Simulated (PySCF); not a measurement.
## Spin–spin coupling calculation, with input and output: C₇H₇NO

- system: C₇H₇NO
- method: B3LYP/pcSseg-1 H:pcJ-1 indirect spin-spin coupling, non-relativistic, gas phase (PySCF 2.14.0)

The geometry comes from this level: PBE0-D3(BJ)/def2-SVP.

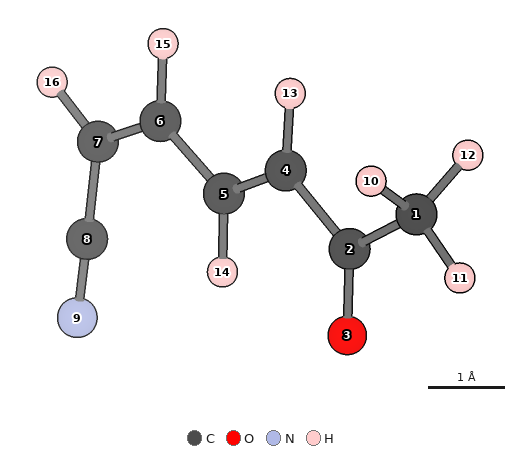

Figure 1. The structure as given in the input (ball-and-stick view, seen at a tilt; atoms are numbered from 1 in the order of the input). Bond lengths as drawn: C–C 1.35 to 1.51 Å, C–H 1.09 to 1.10 Å, C–N 1.16 Å and C–O 1.21 Å.

The input
```
{"job": {"xc": "B3LYP", "basis": {"default": "pcSseg-1", "H": "pcJ-1"}, "nuclei": ["H", "F", "P", "Si", "B"], "kind": "j"}, "charge": 0, "multiplicity": 1}
C      2.991030    -1.009688     0.250595
C      1.558681    -0.864552     0.690668
O      1.030810    -1.644697     1.451821
C      0.813164     0.300085     0.135503
C     -0.477280     0.512420     0.459513
C     -1.251498     1.619718    -0.044996
C     -2.548970     1.857888     0.254280
C     -3.323319     1.030631     1.115940
N     -3.971749     0.368029     1.814092
H      3.567456    -0.112680     0.528245
H      3.436651    -1.896356     0.716472
H      3.044562    -1.096696    -0.846740
H      1.337583     0.980685    -0.543917
H     -0.953841    -0.200746     1.143185
H     -0.750765     2.318791    -0.721425
H     -3.064202     2.723156    -0.171706
```

The first line tells a small driver script what to run in PySCF; the rest is the geometry in Å.

Launch command:
```bash
OMP_NUM_THREADS=1 python <driver script> task.json out
```

What the program printed
```
coarse grid: 14096 points
cycle   1  E = -400.5974657563  dE =  1.250e+00  |g| = 9.314e-01  |ddm| = 3.637e+00
cycle   2  E = -398.0731525624  dE =  2.524e+00  |g| = 2.805e+00  |ddm| = 3.113e+00
cycle   3  E = -400.6541124869  dE = -2.581e+00  |g| = 6.433e-01  |ddm| = 2.911e+00
cycle   4  E = -400.7726136972  dE = -1.185e-01  |g| = 1.942e-01  |ddm| = 7.582e-01
cycle   5  E = -400.7743205969  dE = -1.707e-03  |g| = 1.737e-01  |ddm| = 2.439e-01
cycle   6  E = -400.7813114226  dE = -6.991e-03  |g| = 4.981e-02  |ddm| = 1.759e-01
cycle   7  E = -400.7817299351  dE = -4.185e-04  |g| = 2.205e-02  |ddm| = 4.547e-02
cycle   8  E = -400.7818446435  dE = -1.147e-04  |g| = 7.142e-03  |ddm| = 2.158e-02
cycle   9  E = -400.7818557682  dE = -1.112e-05  |g| = 1.896e-03  |ddm| = 9.034e-03
cycle  10  E = -400.7818564944  dE = -7.261e-07  |g| = 9.763e-04  |ddm| = 2.345e-03
final grid: 138264 points
cycle  11  E = -400.8638797836  dE = -3.688e-05  |g| = 5.816e-03  |ddm| = 3.490e-02
cycle  12  E = -400.8638689797  dE =  1.080e-05  |g| = 9.167e-03  |ddm| = 1.156e-02
cycle  13  E = -400.8638869988  dE = -1.802e-05  |g| = 2.383e-03  |ddm| = 9.298e-03
cycle  14  E = -400.8638881116  dE = -1.113e-06  |g| = 2.753e-04  |ddm| = 2.544e-03
cycle  15  E = -400.8638881209  dE = -9.271e-09  |g| = 2.110e-04  |ddm| = 3.869e-04
cycle  16  E = -400.8638881310  dE = -1.013e-08  |g| = 5.923e-05  |ddm| = 1.802e-04
cycle  17  E = -400.8638881316  dE = -6.402e-10  |g| = 2.853e-05  |ddm| = 5.504e-05
```

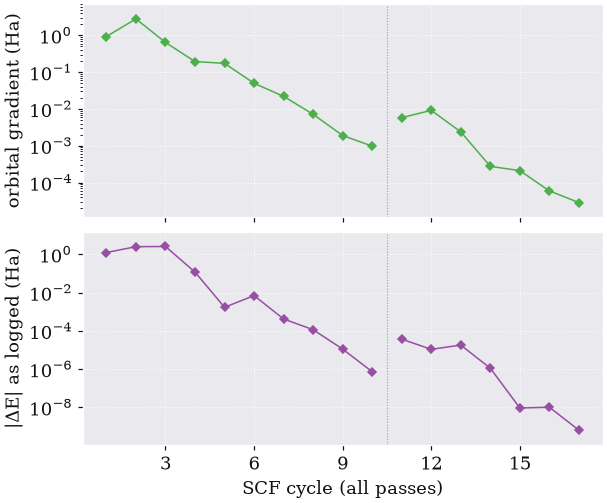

Figure 2. Convergence of the self-consistent field: orbital gradient and size of the energy change against the SCF cycle. The dotted line marks the change from a coarse to the final integration grid. The first 10 cycles use a coarse grid, the final grid takes over at cycle 11, and the field converges after 17 cycles in all.

```
converged SCF energy = -400.8638881316

Indirect spin-spin couplings (Hz)
  i      j    bonds     total        FC       PSO       DSO        SD
  9 H   10 H    2    -13.401   -13.253     2.512    -2.660         -
  9 H   11 H    2    -20.692   -20.661     2.363    -2.393         -
  9 H   12 H    4      0.285     0.139    -0.712     0.858         -
 10 H   11 H    2    -13.330   -13.181     2.514    -2.663         -
 10 H   12 H    4      0.687     0.888     1.362    -1.563         -
 10 H   13 H    5     -0.173    -0.003     0.818    -0.988         -
 10 H   14 H    6     -0.154    -0.040     0.657    -0.772         -
 11 H   12 H    4      0.269     0.124    -0.708     0.853         -
 12 H   13 H    3     15.812    16.642     2.076    -2.906         -
 12 H   14 H    4     -0.828    -1.063    -1.333     1.568         -
 12 H   15 H    5      1.188     1.285     0.632    -0.729         -
 13 H   14 H    3     13.349    13.860     2.223    -2.734         -
 13 H   15 H    4     -1.709    -1.412     1.362    -1.659         -
 14 H   15 H    3     12.447    12.728     0.023    -0.304         -
```

Key numbers

```json
{"quantity": "outcome", "value": "converged"}
{"quantity": "total energy", "value": "−400.863888 hartree"}
{"quantity": "HOMO", "value": "−7.40 eV"}
{"quantity": "LUMO", "value": "−3.12 eV"}
{"quantity": "dipole moment", "value": "6.42 D"}
{"quantity": "hardware", "value": "1 CPU thread, shared host"}
{"quantity": "wall time", "value": "93 s"}
{"quantity": "peak memory", "value": "1 GiB"}
```

Hardware: one thread of Intel Xeon at 2.5 GHz. The machine was shared with other jobs.
